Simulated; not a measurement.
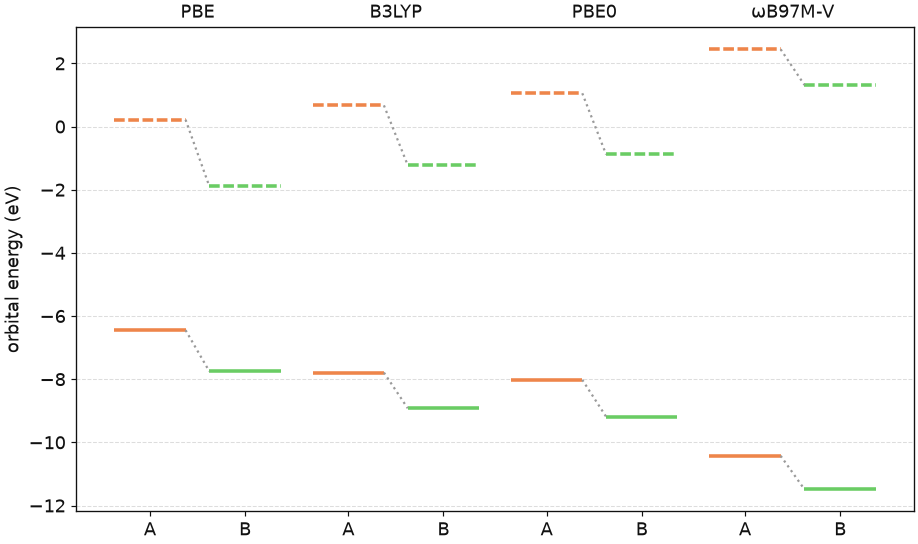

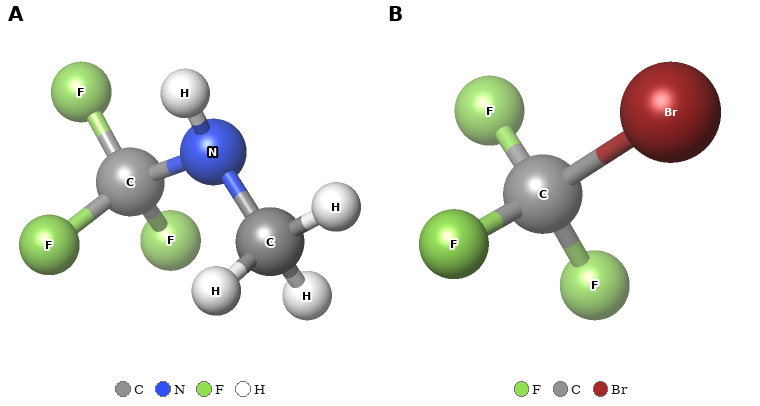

One change: A, C₂H₄F₃N (SMILES CNC(F)(F)F), becomes B, CBrF₃ (SMILES FC(F)(F)Br). CH₄N (bound through N) on C is replaced by Br. HOMO (solid) and LUMO (dashed) computed in def2-TZVPP at PBE0-D4/def2-TZVP geometries, both minima by their frequencies, gas phase. Empty levels above zero depend strongly on the basis.

What does the change do to HOMO and LUMO?

PBE: the HOMO falls by 1.31 eV, the LUMO falls by 2.11 eV, and the separation goes from 6.66 to 5.86 eV. B3LYP: the HOMO falls by 1.13 eV, the LUMO falls by 1.89 eV, and the separation goes from 8.46 to 7.70 eV. PBE0: the HOMO falls by 1.17 eV, the LUMO falls by 1.94 eV, and the separation goes from 9.07 to 8.31 eV. ωB97M-V: the HOMO falls by 1.06 eV, the LUMO falls by 1.13 eV, and the separation goes from 12.87 to 12.80 eV.

Do the functionals agree on the effect?

They agree on the direction for both levels; the HOMO shift lies between −1.31 and −1.06 eV and the LUMO shift between −2.11 and −1.13 eV, while the separations themselves differ by up to 6.9 eV between functionals.
